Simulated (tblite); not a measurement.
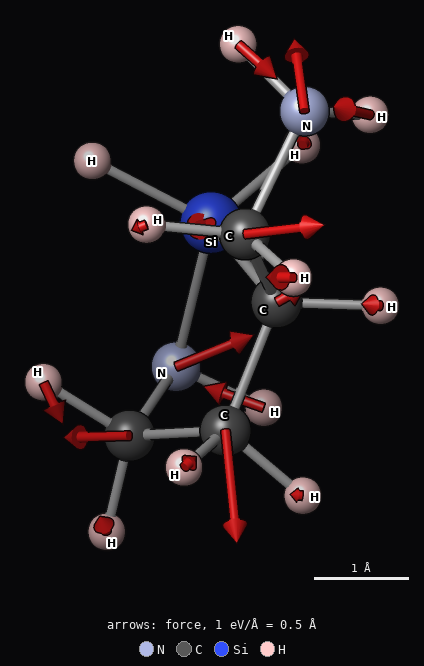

Starting geometry of C4H12N2Si with the computed forces as red arrows. A ball-and-stick model, seen from a free direction.

Method: tblite 0.8.0, GFN2-xTB geometry optimisation, gas phase. 

What follows when this structure is relaxed?

Answer. It isn't relaxed: the largest force vector, on a C atom, is 2.78 eV/Å. The final displacements have little in common with the starting forces (cosine between the two patterns 0.26). An H atom moves most after the best rigid fit: 2.02 Å. Largest moves by element: H 2.02 Å, N 0.48 Å, Si 0.40 Å, C 0.34 Å. Some distances before and after: N–Si 1.795 → 1.712 Å, C–C 1.479 → 1.532 Å, H–N 1.057 → 1.005 Å, C–Si 1.873 → 1.909 Å. Among the angles between lasting bonds that change: Si–N–H 105.5° → 125.8°, C–N–Si 97.2° → 114.8°, C–N–H 104.9° → 115.1°. Among other motions, torsion angles change about C–N by about 35°. Over 122 geometry steps the energy falls by 0.990 eV. The run took 0.88 s on 1 thread of Arm Neoverse V1, on a shared host.
